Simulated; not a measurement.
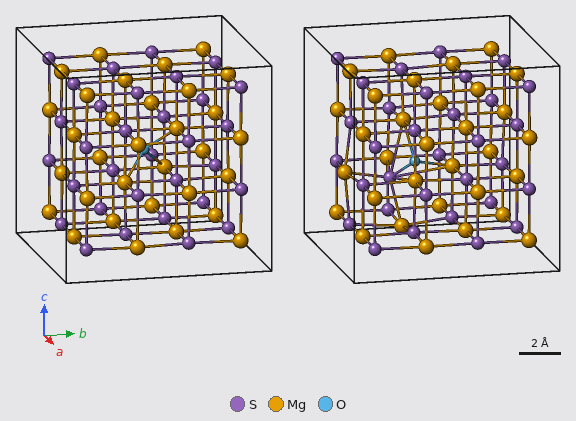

Two geometries of a defect cell of composition S$_{32}$Mg$_{32}$O (cell charge +1), drawn at one scale. One is the start of a relaxation, the other its converged end. The picture is a ball-and-stick view of the cell of the calculation (origin shifted), seen slightly off an axis.

These are results of DFT, PBEsol, PAW, plane waves, not measurements. Set-up: plane-wave cutoff 420 eV; k-point mesh 1 × 1 × 1; mesh shifted by (0.25, 0.25, 0.25); collinear spin; atoms relaxed in a fixed cell; force threshold 0.03 eV/Å; at most 80 steps.

Q: Which one is relaxed?

A: The right one is the relaxed one. The atoms of the start lie slightly off their symmetric places, so part of the fall in energy undoes that. The energy falls by 3.757 eV per cell of the calculation in 17 geometry steps. The largest force component goes from 1.1 to 0.0039 eV/Å. The atom that moves furthest is the O atom (1.27 Å along [−1 −1 −1]). Largest moves by element: O 1.27 Å, S 0.70 Å, Mg 0.31 Å. The cell doesn't change. Near-neighbour distances that change, for instance: Mg–O 2.271 → 3.628 Å, O–S 2.234 → 3.053 Å, O–S 2.237 → 3.021 Å, O–S 2.276 → 3.041 Å. New bonds form, among them: O–S (2.23 → 1.65 Å). Bonds break, among them: Mg–O (2.27 → 3.63 Å). Bond angles that change, for instance: S–Mg–O 127.8° → 164.9°, Mg–S–Mg 178.5° → 151.4°, Mg–S–Mg 179.4° → 152.8°. Cost: 30 s on 1 × NVIDIA GB300 Max-Q with 8 threads of Arm Neoverse-V2, peak memory 2 GiB.

Limits of the set-up: the cell is charged, on a uniform background, and energies carry no finite-size correction.
